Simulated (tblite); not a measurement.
# Run report: C7H10OSi, geometry relaxation (part 1 of 2)

System: C7H10OSi.
Method: GFN2-xTB geometry optimisation, gas phase (tblite 0.8.0).

It belongs to a series of runs on one base structure; here: constitutional isomer.

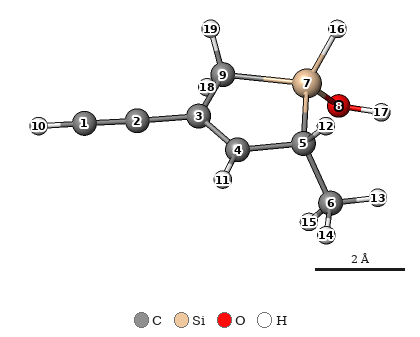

Fig. 1: The input geometry (ball-and-stick view, seen at a tilt; atoms are numbered from 1 in the order of the input). Bond lengths as drawn: C–C 1.21 to 1.54 Å, C–H 1.05 to 1.10 Å, C–Si 1.91 to 1.95 Å, H–O 0.97 Å, H–Si 1.50 Å and O–Si 1.65 Å.

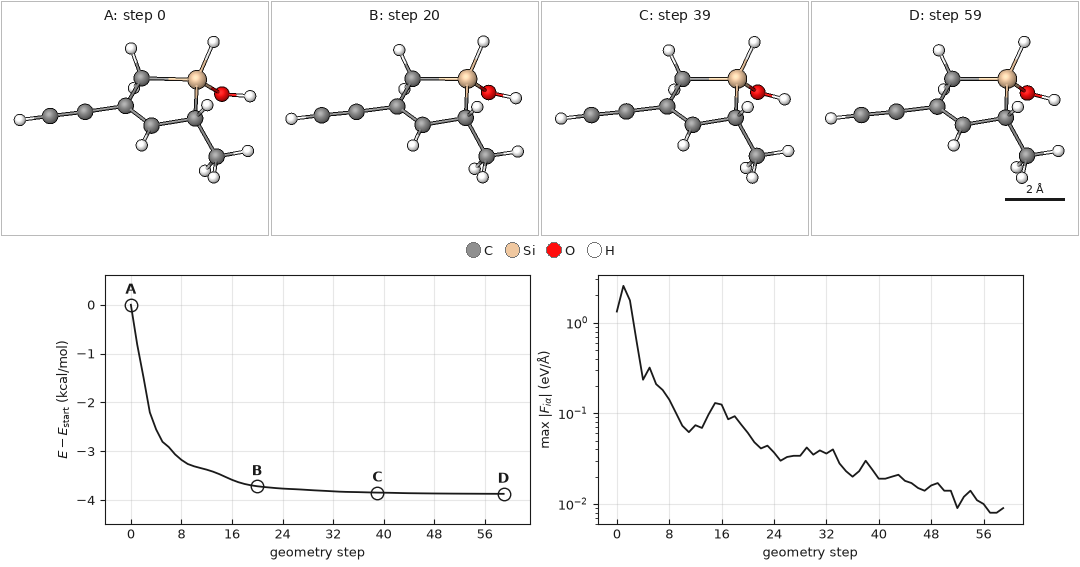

Fig. 2: Frames of the relaxation (ball-and-stick view, seen at a tilt) above the curves, on which the letters mark them (steps are counted from 0).

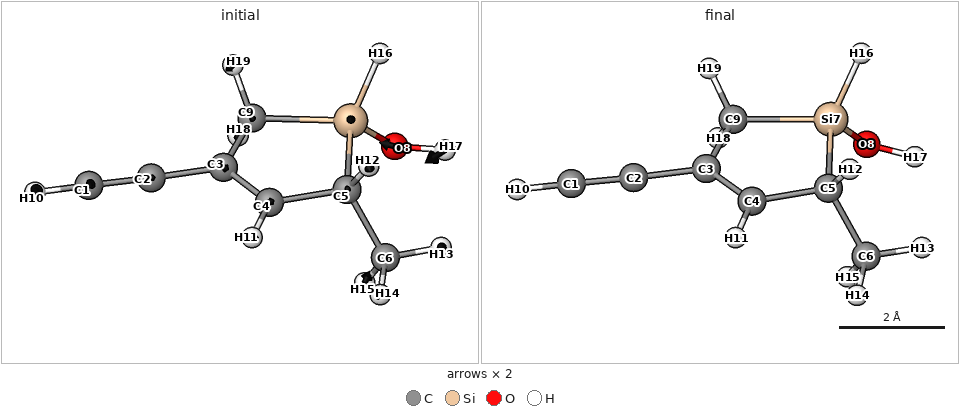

Fig. 3: Before (left) and after (right) the relaxation, at one scale (ball-and-stick view, seen at a tilt). The black arrows give the displacements, magnified 2 times. Over 59 geometry steps the energy falls by 3.87 kcal/mol. Largest force component: 1.3 eV/Å at the start, 0.009 eV/Å at the end. The atom that moves furthest after the best rigid fit is H17 (0.27 Å). By element the largest moves are H 0.27 Å, O 0.16 Å, C 0.10 Å, Si 0.08 Å. Distances before and after: Si7–H16 1.499 → 1.465 Å, C3–C4 1.364 → 1.333 Å, C5–Si7 1.947 → 1.917 Å, Si7–O8 1.653 → 1.628 Å. Among the angles that change: O8–Si7–C9 114.9° → 107.4°, Si7–O8–H17 116.8° → 121.8°, Si7–C5–H12 108.0° → 112.7°. (Atoms are counted from 1 in the order of the input.)

The input that produced these results follows, with the program's output.

**Input file**
```
{"job": {"kind": "relax", "xc": "GFN2-xTB", "basis": "xTB"}, "charge": 0, "multiplicity": 1}
C      3.914200    -0.387500    -0.544500
C      2.739600    -0.301300    -0.259600
C      1.377700    -0.220800     0.102700
C      0.684100     0.938700    -0.083800
C     -0.783900     0.987100     0.320500
C     -1.671800     1.361300    -0.875600
Si    -1.126200    -0.793400     1.031200
O     -2.320100    -1.617600     0.239900
C      0.647700    -1.417000     0.683500
H      4.931300    -0.455500    -0.800900
H      1.154900     1.820000    -0.482200
H     -0.921400     1.705300     1.129800
H     -2.729900     1.366800    -0.577700
H     -1.413300     2.362500    -1.244200
H     -1.553600     0.670100    -1.706500
H     -1.440400    -0.719100     2.495400
H     -3.232500    -1.300100     0.368900
H      0.618500    -2.247000    -0.033600
H      1.115500    -1.743400     1.617300
```

The first line tells a small driver script what to run in tblite; the rest is the geometry in Å.

Command:
```bash
OMP_NUM_THREADS=1 python <driver script> task.json out
```

**Log**
```
step      E/eV     max force
  0    -702.78367    1.508
  1    -702.81890    2.654
  2    -702.84815    1.819
  3    -702.87921    0.721
  4    -702.89437    0.250
  5    -702.90530    0.340
  6    -702.90999    0.213
  7    -702.91651    0.189
  8    -702.92137    0.150
  9    -702.92502    0.119
 10    -702.92707    0.093
 11    -702.92859    0.096
 12    -702.93006    0.114
 13    -702.93183    0.109
 14    -702.93403    0.101
 15    -702.93658    0.133
 16    -702.93907    0.127
 17    -702.94117    0.093
 18    -702.94277    0.094
 19    -702.94395    0.075
 20    -702.94479    0.069
 21    -702.94541    0.051
 22    -702.94594    0.052
 23    -702.94645    0.047
 24    -702.94686    0.049
 25    -702.94716    0.036
 26    -702.94741    0.036
 27    -702.94771    0.039
 28    -702.94806    0.039
 29    -702.94840    0.047
 30    -702.94869    0.043
 31    -702.94897    0.040
 32    -702.94929    0.040
 33    -702.94959    0.042
 34    -702.94978    0.031
 35    -702.94990    0.025
 36    -702.95001    0.022
 37    -702.95016    0.024
 38    -702.95031    0.030
 39    -702.95042    0.024
 40    -702.95050    0.024
 41    -702.95060    0.025
 42    -702.95072    0.026
 43    -702.95086    0.026
 44    -702.95096    0.020
 45    -702.95102    0.020
 46    -702.95109    0.020
 47    -702.95115    0.020
 48    -702.95121    0.019
 49    -702.95125    0.019
 50    -702.95129    0.014
 51    -702.95133    0.014
 52    -702.95136    0.012
 53    -702.95139    0.014
 54    -702.95141    0.014
 55    -702.95144    0.013
 56    -702.95147    0.013
 57    -702.95149    0.010
 58    -702.95151    0.010
 59    -702.95152    0.010
```

**Trajectory as extended XYZ (Å, eV, eV/Å), 25 of the 60 frames kept, from step=0 to step=59**
```
19
Properties=species:S:1:pos:R:3:forces:R:3 step=0 energy=-702.78367
C     3.9142   -0.3875   -0.5445   -0.9530   0.0400   0.2340
C     2.7396   -0.3013   -0.2596    0.8940  -0.2800  -0.0960
C     1.3777   -0.2208    0.1027   -0.9110   1.1810  -0.2250
C     0.6841    0.9387   -0.0838   -0.0730  -1.3290   0.6630
C    -0.7839    0.9871    0.3205    0.3540  -0.8550  -0.2110
C    -1.6718    1.3613   -0.8756   -0.0930   0.4350   0.2060
Si   -1.1262   -0.7934    1.0312   -0.1710   0.3920   0.0370
O    -2.3201   -1.6176    0.2399   -0.2720   0.5480   0.4820
C     0.6477   -1.4170    0.6835   -0.3700   0.1420  -0.1560
H     4.9313   -0.4555   -0.8009   -0.0960   0.0240   0.0090
H     1.1549    1.8200   -0.4822    0.0070   0.0740  -0.0950
H    -0.9214    1.7053    1.1298    0.0610   0.2980  -0.1810
H    -2.7299    1.3668   -0.5777    0.3170   0.0280  -0.0930
H    -1.4133    2.3625   -1.2442   -0.0930  -0.1850   0.0930
H    -1.5536    0.6701   -1.7065    0.0610  -0.1040   0.1280
H    -1.4404   -0.7191    2.4954    0.0620  -0.0800  -0.4910
H    -3.2325   -1.3001    0.3689    0.8350  -0.3480  -0.2020
H     0.6185   -2.2470   -0.0336    0.3260   0.1090   0.2400
H     1.1155   -1.7434    1.6173    0.1140  -0.0920  -0.3410
19
Properties=species:S:1:pos:R:3:forces:R:3 step=2 energy=-702.84815
C     3.9142   -0.3882   -0.5445   -1.7630   0.0980   0.4370
C     2.7355   -0.3068   -0.2550    1.2010  -0.1780  -0.2200
C     1.3630   -0.2017    0.0978    0.3090  -0.9330   0.1520
C     0.6782    0.9171   -0.0693   -0.3680   1.0460  -0.1680
C    -0.7762    0.9658    0.3164   -0.2190   0.1110   0.1470
C    -1.6725    1.3704   -0.8706    0.2270  -0.2590  -0.0010
Si   -1.1312   -0.7830    1.0323   -0.0200   0.1120   0.0450
O    -2.3217   -1.6037    0.2532    0.6900   0.0090   0.1640
C     0.6376   -1.4115    0.6793   -0.1470   0.1910  -0.0160
H     4.9246   -0.4547   -0.7996    0.1600  -0.0170  -0.0460
H     1.1527    1.8181   -0.4831   -0.2980  -0.4100   0.1690
H    -0.9188    1.7123    1.1226    0.1540  -0.0630  -0.4040
H    -2.7216    1.3678   -0.5798    0.0420   0.0470   0.0410
H    -1.4155    2.3585   -1.2416    0.0270   0.1050   0.0420
H    -1.5521    0.6680   -1.7018    0.0100   0.0640   0.2070
H    -1.4387   -0.7213    2.4813    0.0230  -0.0330  -0.2450
H    -3.2141   -1.3082    0.3638   -0.3200   0.0550  -0.0360
H     0.6282   -2.2439   -0.0271    0.2390   0.0440   0.0690
H     1.1187   -1.7456    1.6066    0.0510   0.0110  -0.3370
19
Properties=species:S:1:pos:R:3:forces:R:3 step=5 energy=-702.90530
C     3.8942   -0.3890   -0.5394    0.1220  -0.0350  -0.0270
C     2.7311   -0.3160   -0.2476   -0.3200  -0.0400   0.1090
C     1.3572   -0.2101    0.0978    0.0350  -0.1420   0.0330
C     0.6710    0.9215   -0.0634   -0.0830   0.0720  -0.0400
C    -0.7820    0.9642    0.3188    0.0440   0.1050  -0.0410
C    -1.6644    1.3661   -0.8668   -0.0250   0.0360  -0.0320
Si   -1.1284   -0.7695    1.0366    0.0640   0.0110  -0.0120
O    -2.3024   -1.5965    0.2667    0.0880  -0.0830  -0.0130
C     0.6269   -1.4029    0.6754    0.0480  -0.0640  -0.0480
H     4.9136   -0.4541   -0.7973   -0.1670   0.0020   0.0430
H     1.1383    1.8045   -0.4782   -0.0760   0.0220   0.0000
H    -0.9103    1.7170    1.0999    0.0320   0.1950  -0.0140
H    -2.7145    1.3710   -0.5784    0.0030   0.0220   0.0440
H    -1.4143    2.3603   -1.2367    0.0590  -0.0030   0.0520
H    -1.5494    0.6670   -1.6909    0.0510  -0.0730   0.0020
H    -1.4372   -0.7237    2.4648   -0.0200   0.0140   0.1170
H    -3.2088   -1.3141    0.3569    0.0140  -0.0380  -0.0640
H     0.6458   -2.2403   -0.0211    0.0660  -0.0110  -0.0660
H     1.1236   -1.7461    1.5839    0.0650   0.0100  -0.0440
19
Properties=species:S:1:pos:R:3:forces:R:3 step=7 energy=-702.91651
C     3.8818   -0.3913   -0.5359   -0.1080  -0.0230   0.0350
C     2.7183   -0.3245   -0.2392    0.0180  -0.0100  -0.0150
C     1.3494   -0.2142    0.0989   -0.0120  -0.0070   0.0040
C     0.6661    0.9186   -0.0615   -0.0230   0.0920  -0.0860
C    -0.7822    0.9705    0.3177    0.0110   0.0290   0.0610
C    -1.6626    1.3667   -0.8670   -0.0310   0.0140  -0.0370
Si   -1.1222   -0.7614    1.0388   -0.0640  -0.0700   0.0250
O    -2.2910   -1.5981    0.2726    0.0560  -0.0870  -0.0470
C     0.6244   -1.4042    0.6705    0.0330  -0.0980   0.0020
H     4.8976   -0.4538   -0.7935   -0.0320  -0.0140   0.0140
H     1.1269    1.8015   -0.4769    0.0220   0.0810  -0.0360
H    -0.9038    1.7340    1.0877    0.0070   0.1810   0.0540
H    -2.7106    1.3742   -0.5746   -0.0340   0.0130   0.0200
H    -1.4093    2.3610   -1.2307    0.0520   0.0120  -0.0200
H    -1.5443    0.6612   -1.6854    0.0230  -0.0260  -0.0170
H    -1.4378   -0.7238    2.4648   -0.0010   0.0330   0.1370
H    -3.2006   -1.3214    0.3480    0.0340  -0.0320  -0.0540
H     0.6592   -2.2398   -0.0236   -0.0220  -0.0680  -0.1410
H     1.1311   -1.7460    1.5701    0.0710  -0.0190   0.1010
19
Properties=species:S:1:pos:R:3:forces:R:3 step=10 energy=-702.92707
C     3.8661   -0.3965   -0.5307    0.0030  -0.0230   0.0050
C     2.7043   -0.3319   -0.2331    0.0170   0.0370  -0.0510
C     1.3385   -0.2155    0.0996   -0.0480   0.0480  -0.0280
C     0.6611    0.9216   -0.0674   -0.0160   0.0120   0.0270
C    -0.7834    0.9814    0.3241   -0.0410  -0.0240   0.0650
C    -1.6633    1.3680   -0.8686    0.0220  -0.0080   0.0650
Si   -1.1207   -0.7613    1.0458   -0.0140  -0.0100   0.0730
O    -2.2772   -1.6097    0.2715    0.0420  -0.0170  -0.0060
C     0.6252   -1.4153    0.6673   -0.0410   0.0220   0.0250
H     4.8801   -0.4555   -0.7884    0.0440  -0.0310   0.0020
H     1.1202    1.8083   -0.4801    0.0420   0.0020  -0.0240
H    -0.8974    1.7660    1.0814    0.0010  -0.0100  -0.0150
H    -2.7107    1.3787   -0.5702    0.0000   0.0170  -0.0500
H    -1.3996    2.3621   -1.2287   -0.0050  -0.0360  -0.0570
H    -1.5380    0.6545   -1.6819   -0.0200   0.0490   0.0390
H    -1.4380   -0.7199    2.4789    0.0250   0.0230  -0.0050
H    -3.1883   -1.3322    0.3337    0.0550  -0.0470  -0.0580
H     0.6673   -2.2453   -0.0397   -0.0560   0.0300   0.0050
H     1.1441   -1.7483    1.5674   -0.0090  -0.0360  -0.0120
19
Properties=species:S:1:pos:R:3:forces:R:3 step=12 energy=-702.93006
C     3.8636   -0.3998   -0.5293    0.0620  -0.0190  -0.0150
C     2.7012   -0.3302   -0.2359   -0.0630   0.0350  -0.0320
C     1.3335   -0.2131    0.0977    0.0300  -0.0270  -0.0040
C     0.6581    0.9252   -0.0678   -0.0030  -0.0120   0.0480
C    -0.7861    0.9822    0.3310    0.0120   0.0300  -0.0230
C    -1.6624    1.3681   -0.8646   -0.0110   0.0090   0.0150
Si   -1.1224   -0.7631    1.0530    0.0540   0.0380  -0.0010
O    -2.2700   -1.6148    0.2701    0.0460  -0.0130   0.0100
C     0.6230   -1.4171    0.6685    0.0070   0.0620  -0.0100
H     4.8792   -0.4585   -0.7869   -0.0110  -0.0300   0.0170
H     1.1224    1.8108   -0.4831   -0.0240  -0.0530   0.0120
H    -0.8962    1.7743    1.0804   -0.0170  -0.0340   0.0220
H    -2.7114    1.3812   -0.5730   -0.0100   0.0230  -0.0280
H    -1.3973    2.3595   -1.2330    0.0000  -0.0360  -0.0080
H    -1.5380    0.6563   -1.6785   -0.0060  -0.0020   0.0350
H    -1.4362   -0.7167    2.4839    0.0020   0.0140   0.0330
H    -3.1815   -1.3385    0.3254    0.0270  -0.0440  -0.0590
H     0.6638   -2.2448   -0.0444   -0.0610   0.0740   0.0620
H     1.1468   -1.7518    1.5673   -0.0340  -0.0160  -0.0740
19
Properties=species:S:1:pos:R:3:forces:R:3 step=15 energy=-702.93658
C     3.8569   -0.4107   -0.5258   -0.0310   0.0030  -0.0080
C     2.6907   -0.3233   -0.2488    0.0510  -0.0220  -0.0210
C     1.3251   -0.2098    0.0930    0.0760  -0.0080   0.0340
C     0.6512    0.9299   -0.0606    0.0260  -0.0090  -0.0210
C    -0.7908    0.9892    0.3436    0.0280   0.0430  -0.0530
C    -1.6623    1.3696   -0.8549   -0.0420   0.0080  -0.0950
Si   -1.1190   -0.7575    1.0697   -0.0110   0.0780  -0.0390
O    -2.2417   -1.6278    0.2714    0.0250   0.0060   0.0330
C     0.6181   -1.4101    0.6691    0.0400   0.0190  -0.0120
H     4.8734   -0.4713   -0.7799   -0.0180  -0.0290   0.0140
H     1.1203    1.8070   -0.4873   -0.0570  -0.0010   0.0270
H    -0.8955    1.7904    1.0809   -0.0420  -0.0250   0.0990
H    -2.7149    1.3921   -0.5824   -0.0350   0.0230   0.0540
H    -1.3905    2.3497   -1.2429    0.0260   0.0590   0.0440
H    -1.5378    0.6566   -1.6640    0.0130  -0.1300  -0.0250
H    -1.4314   -0.7071    2.4999   -0.0140   0.0020   0.0290
H    -3.1578   -1.3629    0.2933    0.0290  -0.0340  -0.0450
H     0.6463   -2.2320   -0.0467   -0.0800   0.0010  -0.0290
H     1.1498   -1.7627    1.5532    0.0150   0.0160   0.0140
19
Properties=species:S:1:pos:R:3:forces:R:3 step=17 energy=-702.94117
C     3.8527   -0.4187   -0.5248   -0.0240   0.0090  -0.0160
C     2.6853   -0.3191   -0.2601    0.0690  -0.0510   0.0220
C     1.3244   -0.2074    0.0919   -0.0160   0.0480   0.0210
C     0.6486    0.9318   -0.0563   -0.0020   0.0190  -0.0420
C    -0.7927    0.9984    0.3486   -0.0320  -0.0130  -0.0010
C    -1.6651    1.3711   -0.8543    0.0120  -0.0120  -0.0440
Si   -1.1161   -0.7473    1.0794   -0.0390   0.0390   0.0200
O    -2.2188   -1.6373    0.2747    0.0170   0.0220   0.0390
C     0.6174   -1.4031    0.6689   -0.0250  -0.0350   0.0220
H     4.8684   -0.4834   -0.7737    0.0450  -0.0300  -0.0120
H     1.1149    1.8043   -0.4885   -0.0100   0.0860  -0.0040
H    -0.8987    1.7987    1.0892   -0.0280  -0.0410   0.0280
H    -2.7200    1.4021   -0.5857    0.0250   0.0120   0.0500
H    -1.3838    2.3464   -1.2473    0.0050   0.0550   0.0190
H    -1.5372    0.6472   -1.6547   -0.0120  -0.0840  -0.0060
H    -1.4289   -0.6996    2.5140   -0.0040   0.0020  -0.0570
H    -3.1383   -1.3838    0.2658    0.0290  -0.0210  -0.0280
H     0.6258   -2.2214   -0.0498   -0.0580  -0.0250  -0.0680
H     1.1525   -1.7696    1.5435    0.0460   0.0220   0.0570
19
Properties=species:S:1:pos:R:3:forces:R:3 step=20 energy=-702.94479
C     3.8525   -0.4233   -0.5273    0.0280  -0.0010  -0.0200
C     2.6852   -0.3208   -0.2640   -0.0240  -0.0210   0.0610
C     1.3241   -0.2027    0.0932   -0.0140   0.0020  -0.0150
C     0.6466    0.9360   -0.0572    0.0040   0.0210  -0.0010
C    -0.7959    1.0032    0.3503    0.0130  -0.0180  -0.0050
C    -1.6658    1.3713   -0.8574    0.0230  -0.0040   0.0400
Si   -1.1159   -0.7376    1.0868    0.0300  -0.0350   0.0000
O    -2.2026   -1.6420    0.2803   -0.0070  -0.0170   0.0010
C     0.6153   -1.4007    0.6710   -0.0030   0.0130   0.0030
H     4.8701   -0.4952   -0.7711    0.0030  -0.0250  -0.0120
H     1.1099    1.8115   -0.4893   -0.0120   0.0470   0.0040
H    -0.9048    1.7979    1.0979   -0.0130  -0.0190  -0.0420
H    -2.7200    1.4098   -0.5832    0.0430  -0.0010   0.0100
H    -1.3796    2.3480   -1.2487   -0.0130  -0.0390  -0.0170
H    -1.5390    0.6335   -1.6486   -0.0290   0.0330   0.0290
H    -1.4285   -0.6941    2.5183   -0.0200   0.0150  -0.0110
H    -3.1236   -1.3994    0.2446   -0.0010  -0.0010  -0.0150
H     0.6046   -2.2148   -0.0567   -0.0090   0.0330   0.0160
H     1.1576   -1.7715    1.5418    0.0030   0.0170  -0.0240
19
Properties=species:S:1:pos:R:3:forces:R:3 step=22 energy=-702.94594
C     3.8519   -0.4250   -0.5289   -0.0100  -0.0040  -0.0030
C     2.6849   -0.3237   -0.2606    0.0080   0.0010   0.0280
C     1.3221   -0.2004    0.0925    0.0390  -0.0040  -0.0100
C     0.6459    0.9394   -0.0577    0.0290   0.0030   0.0080
C    -0.7963    1.0029    0.3511    0.0410  -0.0050  -0.0090
C    -1.6640    1.3709   -0.8556   -0.0090  -0.0030   0.0100
Si   -1.1145   -0.7364    1.0898    0.0020  -0.0260  -0.0220
O    -2.1966   -1.6447    0.2829   -0.0160  -0.0340  -0.0140
C     0.6137   -1.3991    0.6718    0.0320   0.0370  -0.0190
H     4.8706   -0.5013   -0.7711   -0.0360  -0.0210  -0.0030
H     1.1069    1.8177   -0.4893   -0.0190   0.0030   0.0190
H    -0.9074    1.7972    1.0969   -0.0080   0.0100  -0.0060
H    -2.7165    1.4126   -0.5812   -0.0130  -0.0010   0.0250
H    -1.3789    2.3460   -1.2503    0.0080  -0.0300  -0.0180
H    -1.5416    0.6309   -1.6441   -0.0170   0.0160  -0.0020
H    -1.4297   -0.6910    2.5182   -0.0270   0.0170   0.0300
H    -3.1179   -1.4054    0.2357   -0.0050   0.0060  -0.0080
H     0.5974   -2.2105   -0.0586    0.0030   0.0240   0.0200
H     1.1604   -1.7710    1.5392   -0.0030   0.0090  -0.0260
19
Properties=species:S:1:pos:R:3:forces:R:3 step=25 energy=-702.94716
C     3.8507   -0.4279   -0.5312   -0.0020  -0.0130   0.0060
C     2.6860   -0.3259   -0.2550    0.0210   0.0240  -0.0150
C     1.3239   -0.1970    0.0912    0.0070   0.0190   0.0220
C     0.6483    0.9433   -0.0570   -0.0040   0.0020   0.0140
C    -0.7935    1.0025    0.3519   -0.0170   0.0000   0.0060
C    -1.6635    1.3698   -0.8527   -0.0170  -0.0090  -0.0140
Si   -1.1135   -0.7372    1.0919   -0.0270   0.0110   0.0030
O    -2.1909   -1.6521    0.2843    0.0000  -0.0120  -0.0010
C     0.6149   -1.3934    0.6709   -0.0070   0.0010   0.0000
H     4.8680   -0.5114   -0.7716    0.0090  -0.0200  -0.0120
H     1.1021    1.8254   -0.4874    0.0130  -0.0040   0.0130
H    -0.9111    1.7974    1.0959    0.0180   0.0070   0.0070
H    -2.7149    1.4162   -0.5755   -0.0190   0.0020   0.0300
H    -1.3765    2.3408   -1.2546    0.0140  -0.0010  -0.0060
H    -1.5468    0.6286   -1.6397   -0.0140  -0.0190  -0.0220
H    -1.4343   -0.6852    2.5213   -0.0160   0.0070  -0.0150
H    -3.1113   -1.4120    0.2236    0.0010   0.0080  -0.0030
H     0.5888   -2.2030   -0.0594    0.0280  -0.0060  -0.0140
H     1.1638   -1.7697    1.5338    0.0130   0.0010   0.0010
```

The GFN2-xTB geometry optimisation behind this (19 atoms in its input) took 0.78 s of wall time on one thread of Arm Neoverse N1, with a peak memory of 0.18 GiB. The host was shared, so the time is rough.
